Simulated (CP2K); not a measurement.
# Near-edge X-ray absorption of dimethyl sulfide by TDDFT, part 2 of 2

Where do the core excitations of dimethyl sulfide lie (S L₂,₃ and C K edges), and which settings decide that?

CP2K 2026.2; core excitations of dimethyl sulfide by linear-response TDDFT with core-valence separation.

So far. Step 2 (Relaxing the start structure): The optimisation converged. Bond lengths (Å): C1–S2 1.812, S2–C3 1.811, C–H 1.097 to 1.099. Step 4 (GW2X correction, S L₂,₃ edge): The lowest line over the strength cut lies at 167.06 eV, against 163.62 eV (PBEh(45%), aug-cc-pVDZ).

## 5. C K edge, PBEh(45%), aug-cc-pVDZ

Level of this step: core excitations by linear-response TDDFT with core-valence separation, all-electron GAPW, PBEh(45%) (CP2K).

One atom of each bonding pattern is excited: C1 (bonded to S and 3 H), counted 2 times.

Input file run.inp:

```
&GLOBAL
  PROJECT mol
  RUN_TYPE ENERGY
  PRINT_LEVEL LOW
  PREFERRED_DIAG_LIBRARY SCALAPACK
&END GLOBAL
&FORCE_EVAL
  &DFT
    BASIS_SET_FILE_NAME EMSL_BASIS_SETS
    POTENTIAL_FILE_NAME POTENTIAL
    AUTO_BASIS RI_XAS MEDIUM
    CHARGE 0
    &MGRID
      CUTOFF 300
      REL_CUTOFF 50
      NGRIDS 5
    &END MGRID
    &QS
      METHOD GAPW
    &END QS
    &POISSON
      PERIODIC NONE
      PSOLVER WAVELET
    &END POISSON
    &SCF
      SCF_GUESS ATOMIC
      EPS_SCF 1.0E-07
      MAX_SCF 60
    &END SCF
    &XC
      &XC_FUNCTIONAL
        &HYB_GGA_XC_PBEH
          _BETA 0.45
        &END HYB_GGA_XC_PBEH
      &END XC_FUNCTIONAL
      &HF
        FRACTION 0.45
        &MEMORY
          MAX_MEMORY 3000
        &END MEMORY
      &END HF
    &END XC
    &XAS_TDP
      &DONOR_STATES
        DEFINE_EXCITED BY_INDEX
        ATOM_LIST 1
        STATE_TYPES 1s
        N_SEARCH 7
        LOCALIZE
      &END DONOR_STATES
      TAMM_DANCOFF T
      N_EXCITED 30
      GRID C 150 200
      &KERNEL
        RI_REGION 3
        &XC_FUNCTIONAL
          &HYB_GGA_XC_PBEH
            _BETA 0.45
          &END HYB_GGA_XC_PBEH
        &END XC_FUNCTIONAL
        &EXACT_EXCHANGE
          FRACTION 0.45
        &END EXACT_EXCHANGE
      &END KERNEL
    &END XAS_TDP
    &LOCALIZE
    &END LOCALIZE
  &END DFT
  &SUBSYS
    &CELL
      ABC 13 13 13
      PERIODIC NONE
    &END CELL
    &TOPOLOGY
      &CENTER_COORDINATES
      &END CENTER_COORDINATES
    &END TOPOLOGY
    &COORD
      C     1.283982    0.421747    0.218293
      S     0.029577    0.535183   -1.083746
      C    -1.282612   -0.401516   -0.258561
      H     1.550273   -0.626507    0.414095
      H     2.175593    0.956282   -0.132145
      H     0.928106    0.890510    1.146472
      H    -0.957939   -1.431027   -0.051343
      H    -2.146850   -0.430448   -0.933773
      H    -1.580129    0.085776    0.680708
    &END COORD
    &KIND C
      BASIS_SET aug-cc-pVDZ
      POTENTIAL ALL
    &END KIND
    &KIND S
      BASIS_SET aug-cc-pVDZ
      POTENTIAL ALL
    &END KIND
    &KIND H
      BASIS_SET aug-cc-pVDZ
      POTENTIAL ALL
    &END KIND
  &END SUBSYS
&END FORCE_EVAL
```

On the command line:

```
$ OMP_NUM_THREADS=2 cp2k.psmp -i run.inp -o run.out
```

Numbers of over 12 decimals in the logs are rounded to 6 here.

What it wrote:

```text
 [... SCF ...]
 Total energy:                                              -477.824883
 [...]
  # Start of calculations for donor state of type 1s for atom   1 of kind C
    The following localized MO(s) have been associated with the donor state(s)
    based on the overlap with the components of a minimal STO basis:
                                             Spin   MO index     overlap(sum)
                                                1          2          0.99249
    The next best overlap for spin 1 is 0.00000 for MO with index    1
    Mulliken population analysis retricted to the associated MO(s) yields:
                                                  Spin  MO index     charge
                                                     1         2      0.992
    Calculations done:
    First singlet XAS excitation energy (eV):                283.973802
  !===========================================================================!
  !     End of TDDFPT driven X-rays absorption spectroscopy calculations      !
  !===========================================================================!
 ENERGY| Total FORCE_EVAL ( QS ) energy [hartree]           -477.824883
```

Wall time 38 s (2 threads of Arm Neoverse V2, shared host); peak memory 1.4 GiB.

127 basis functions. The leading line of an atom is its first one with 35 % of the strongest within 2.5 eV of its lowest line over the strength cut. The first lines with a strength over 0.0015, states within 0.01 eV together:

```tsv
atom	energy (eV)	states	strength, one atom
C1 (bonded to S and 3 H), 2 alike	283.97	1	0.0360
	284.37	1	0.0079
	285.07	1	0.0200
	285.19	1	0.0222
	285.66	1	0.0057
	286.01	1	0.0059
	286.66	1	0.0040
```

On this uncorrected scale the thresholds (GW2X ionisation energy less its shift, from the run below) lie at C1 286.5 eV; lines above them are discretised continuum.

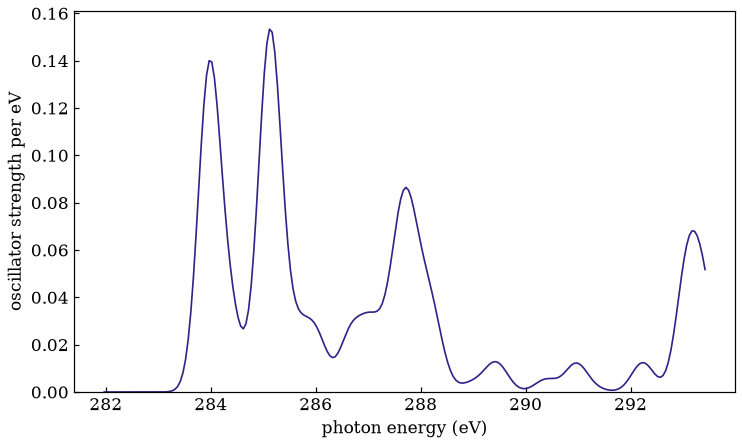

The C K spectrum of all atoms, Gaussian full width 0.5 eV.

## 6. GW2X correction, C K edge

Changed: GW2X switched on. The orbitals of the earlier run with this functional and basis are copied in, so most of the SCF is skipped.

run.inp: that of step 5 with these lines changed.

```diff
@@ -25,3 +25,3 @@
     &SCF
-      SCF_GUESS ATOMIC
+      SCF_GUESS RESTART
       EPS_SCF 1.0E-07
@@ -64,2 +64,4 @@
       &END KERNEL
+      &GW2X
+      &END GW2X
     &END XAS_TDP
```

What it wrote:

```text
 [... SCF ...]
 Total energy:                                              -477.824883
 [...]
  # Start of calculations for donor state of type 1s for atom   1 of kind C
    The following localized MO(s) have been associated with the donor state(s)
    based on the overlap with the components of a minimal STO basis:
                                             Spin   MO index     overlap(sum)
                                                1          2          0.99249
[...]
4                        0.000001
      Final GW2X shift for this donor MO (eV):   5.985500
    Calculations done:
    First singlet XAS excitation energy (eV):                289.959303
    Ionization potentials for XPS (GW2X):                    292.496422
  !===========================================================================!
  !     End of TDDFPT driven X-rays absorption spectroscopy calculations      !
  !===========================================================================!
 ENERGY| Total FORCE_EVAL ( QS ) energy [hartree]           -476.756884
```

Run time: 13 s. Hardware: 2 threads; peak memory 1.4 GiB; 20 s of CPU time.

The closing ENERGY line (-476.757 Ha) differs from the SCF total energy (-477.825 Ha); it is printed after the GW2X step and isn't used here.

Against PBEh(45%) in aug-cc-pVDZ, the leading line moves by +5.99 eV, to 289.96 eV.

```tsv
atom	GW2X shift (eV)	core ionisation energy (eV)	leading line (eV)	term value (eV)
C1	5.99	292.50	289.96	2.54
```

## 7. Another functional, C K edge

Changed: functional from PBEh(45%) to PBE0.

run.inp: that of step 5 with these lines changed.

```diff
@@ -32,3 +32,2 @@
         &HYB_GGA_XC_PBEH
-          _BETA 0.45
         &END HYB_GGA_XC_PBEH
@@ -36,3 +35,3 @@
       &HF
-        FRACTION 0.45
+        FRACTION 0.25
         &MEMORY
@@ -57,3 +56,2 @@
           &HYB_GGA_XC_PBEH
-            _BETA 0.45
           &END HYB_GGA_XC_PBEH
@@ -61,3 +59,3 @@
         &EXACT_EXCHANGE
-          FRACTION 0.45
+          FRACTION 0.25
         &END EXACT_EXCHANGE
```

What it wrote:

```text
 [... SCF ...]
 Total energy:                                              -477.780855
 [...]
  # Start of calculations for donor state of type 1s for atom   1 of kind C
    The following localized MO(s) have been associated with the donor state(s)
    based on the overlap with the components of a minimal STO basis:
                                             Spin   MO index     overlap(sum)
                                                1          2          0.99122
    The next best overlap for spin 1 is 0.00000 for MO with index    1
    Mulliken population analysis retricted to the associated MO(s) yields:
                                                  Spin  MO index     charge
                                                     1         2      0.991
    Calculations done:
    First singlet XAS excitation energy (eV):                277.860764
  !===========================================================================!
  !     End of TDDFPT driven X-rays absorption spectroscopy calculations      !
  !===========================================================================!
 ENERGY| Total FORCE_EVAL ( QS ) energy [hartree]           -477.780855
```

Elapsed: 37 s, on 2 threads; peak memory 1.4 GiB.

Against PBEh(45%) in aug-cc-pVDZ, the leading line moves by -5.96 eV, to 278.01 eV; the strength of C1's goes from 0.0360 to 0.0162. The next line of C1 over the strength cut lies 0.54 eV higher, against 0.40.

## 8. Another basis, S L₂,₃ edge

Changed: basis from aug-cc-pVDZ to 6-31G*.

Input file run.inp:

```
&GLOBAL
  PROJECT mol
  RUN_TYPE ENERGY
  PRINT_LEVEL LOW
  PREFERRED_DIAG_LIBRARY SCALAPACK
&END GLOBAL
&FORCE_EVAL
  &DFT
    BASIS_SET_FILE_NAME EMSL_BASIS_SETS
    POTENTIAL_FILE_NAME POTENTIAL
    AUTO_BASIS RI_XAS MEDIUM
    CHARGE 0
    &MGRID
      CUTOFF 300
      REL_CUTOFF 50
      NGRIDS 5
    &END MGRID
    &QS
      METHOD GAPW
    &END QS
    &POISSON
      PERIODIC NONE
      PSOLVER WAVELET
    &END POISSON
    &SCF
      SCF_GUESS ATOMIC
      EPS_SCF 1.0E-07
      MAX_SCF 60
    &END SCF
    &RELATIVISTIC
      METHOD ZORA
      ZORA_TYPE MP
      TRANSFORMATION ATOM
    &END RELATIVISTIC
    &XC
      &XC_FUNCTIONAL
        &HYB_GGA_XC_PBEH
          _BETA 0.45
        &END HYB_GGA_XC_PBEH
      &END XC_FUNCTIONAL
      &HF
        FRACTION 0.45
        &MEMORY
          MAX_MEMORY 3000
        &END MEMORY
      &END HF
    &END XC
    &XAS_TDP
      &DONOR_STATES
        DEFINE_EXCITED BY_INDEX
        ATOM_LIST 2
        STATE_TYPES 2p
        N_SEARCH 7
        LOCALIZE
      &END DONOR_STATES
      TAMM_DANCOFF T
      N_EXCITED 16
      EXCITATIONS RCS_SINGLET
      EXCITATIONS RCS_TRIPLET
      SOC
      GRID S 150 200
      &KERNEL
        RI_REGION 3
        &XC_FUNCTIONAL
          &HYB_GGA_XC_PBEH
            _BETA 0.45
          &END HYB_GGA_XC_PBEH
        &END XC_FUNCTIONAL
        &EXACT_EXCHANGE
          FRACTION 0.45
        &END EXACT_EXCHANGE
      &END KERNEL
    &END XAS_TDP
    &LOCALIZE
    &END LOCALIZE
  &END DFT
  &SUBSYS
    &CELL
      ABC 13 13 13
      PERIODIC NONE
    &END CELL
    &TOPOLOGY
      &CENTER_COORDINATES
      &END CENTER_COORDINATES
    &END TOPOLOGY
    &COORD
      C     1.283982    0.421747    0.218293
      S     0.029577    0.535183   -1.083746
      C    -1.282612   -0.401516   -0.258561
      H     1.550273   -0.626507    0.414095
      H     2.175593    0.956282   -0.132145
      H     0.928106    0.890510    1.146472
      H    -0.957939   -1.431027   -0.051343
      H    -2.146850   -0.430448   -0.933773
      H    -1.580129    0.085776    0.680708
    &END COORD
    &KIND C
      BASIS_SET 6-31G*
      POTENTIAL ALL
    &END KIND
    &KIND S
      BASIS_SET 6-31G*
      POTENTIAL ALL
    &END KIND
    &KIND H
      BASIS_SET 6-31G*
      POTENTIAL ALL
    &END KIND
  &END SUBSYS
&END FORCE_EVAL
```

What it wrote:

```text
 [... SCF ...]
 Total energy:                                              -479.371413
 [...]
  # Start of calculations for donor state of type 2p for atom   2 of kind S
    The following localized MO(s) have been associated with the donor state(s)
    based on the overlap with the components of a minimal STO basis:
                                             Spin   MO index     overlap(sum)
                                                1          5          1.59385
[...]
1         7      1.000
    Calculations done:
    First singlet XAS excitation energy (eV):                163.597485
    First triplet XAS excitation energy (eV):                163.414724
    First SOC XAS excitation energy (eV):                    163.049756
  !===========================================================================!
  !     End of TDDFPT driven X-rays absorption spectroscopy calculations      !
  !===========================================================================!
 ENERGY| Total FORCE_EVAL ( QS ) energy [hartree]           -479.371413
```

It took 27 s on 2 threads; peak memory 1.1 GiB; 40 s of CPU time.

The lowest line over the strength cut lies at 163.24 eV, against 163.62 eV (PBEh(45%), aug-cc-pVDZ).

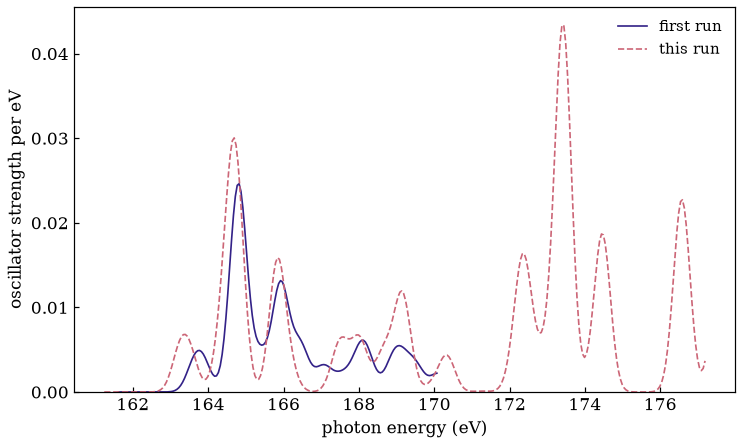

This run beside the first.

## 9. GW2X on another functional, C K edge

Changed: functional from PBEh(45%) to PBE0 and GW2X switched on. The orbitals of the earlier run with this functional and basis are copied in, so most of the SCF is skipped.

run.inp: that of step 5 with these lines changed.

```diff
@@ -25,3 +25,3 @@
     &SCF
-      SCF_GUESS ATOMIC
+      SCF_GUESS RESTART
       EPS_SCF 1.0E-07
@@ -32,3 +32,2 @@
         &HYB_GGA_XC_PBEH
-          _BETA 0.45
         &END HYB_GGA_XC_PBEH
@@ -36,3 +35,3 @@
       &HF
-        FRACTION 0.45
+        FRACTION 0.25
         &MEMORY
@@ -57,3 +56,2 @@
           &HYB_GGA_XC_PBEH
-            _BETA 0.45
           &END HYB_GGA_XC_PBEH
@@ -61,5 +59,7 @@
         &EXACT_EXCHANGE
-          FRACTION 0.45
+          FRACTION 0.25
         &END EXACT_EXCHANGE
       &END KERNEL
+      &GW2X
+      &END GW2X
     &END XAS_TDP
```

What it wrote:

```text
 [... SCF ...]
 Total energy:                                              -477.780855
 [...]
  # Start of calculations for donor state of type 1s for atom   1 of kind C
    The following localized MO(s) have been associated with the donor state(s)
    based on the overlap with the components of a minimal STO basis:
                                             Spin   MO index     overlap(sum)
                                                1          2          0.99122
[...]
4                        0.000001
      Final GW2X shift for this donor MO (eV):  13.159301
    Calculations done:
    First singlet XAS excitation energy (eV):                291.020065
    Ionization potentials for XPS (GW2X):                    292.294338
  !===========================================================================!
  !     End of TDDFPT driven X-rays absorption spectroscopy calculations      !
  !===========================================================================!
 ENERGY| Total FORCE_EVAL ( QS ) energy [hartree]           -476.750713
```

Run time: 13 s. Hardware: 2 threads; peak memory 1.4 GiB.

The closing ENERGY line (-476.751 Ha) differs from the SCF total energy (-477.781 Ha); it is printed after the GW2X step and isn't used here.

Against PBEh(45%) in aug-cc-pVDZ, the leading line moves by +7.20 eV, to 291.17 eV. The next line of C1 over the strength cut lies 0.54 eV higher, against 0.40.

```tsv
atom	GW2X shift (eV)	core ionisation energy (eV)	leading line (eV)	term value (eV)
C1	13.16	292.29	291.17	1.12
```

## 10. The S L₂,₃ edge level by level

```tsv
level	exact exchange (%)	S2 (eV)
PBEh(45%)	45	163.8
PBEh(45%) + GW2X	45	167.2
```

First maxima of the broadened partial spectra.

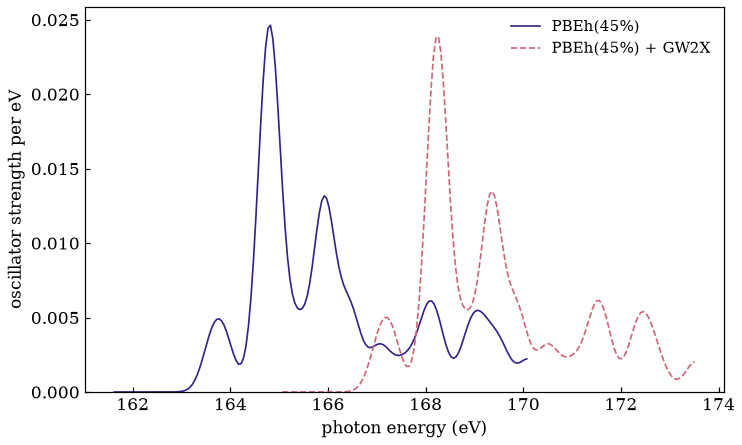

The spectrum at each level.

## 11. The C K edge level by level

```tsv
level	exact exchange (%)	C1 (eV)
PBE0	25	278.01
PBEh(45%)	45	283.97
PBE0 + GW2X	25	291.17
PBEh(45%) + GW2X	45	289.96
```

Leading lines.

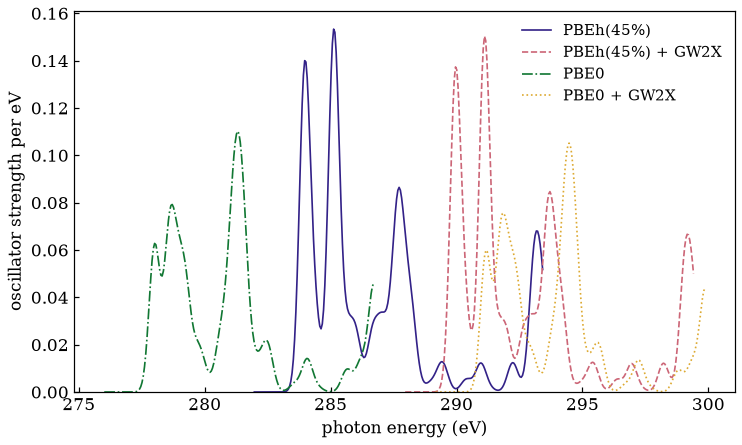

The spectrum at each level.

## 12. Summary of results

- C 1s ionisation energy, PBEh(45%) + GW2X: C1 292.50 eV
- S L₂,₃ edge, leading lines, PBEh(45%) + GW2X: S2 168.13 eV
- C K edge, leading lines, PBEh(45%) + GW2X: C1 289.96 eV

What this shows: At the C K edge the leading line of C1 moves from 278.0 eV (PBE0) to 284.0 eV (PBEh(45%)); with GW2X it lies at 291.2 eV (PBE0) and 290.0 eV (PBEh(45%)). Lines are vertical, at one geometry, with no vibrational structure. GW2X ionisation energies and lines can be off by 1 to 2 eV either way, and a good line position may hide errors that cancel. Rydberg lines, and the discretised continuum above threshold, depend on the basis and the box.

[Banner, clock and machine lines of the logs are left out without a mark of their own.]

[Logs are printed without paths, hosts, clocks, repeated set-up lines and the standing remarks that a program may print on its own settings, such as how far it seeks lower states.]

[Hosts, paths, dates, database ids (printed as entryN), source tags and the programs' standing remarks are cut or masked in the printed files.]
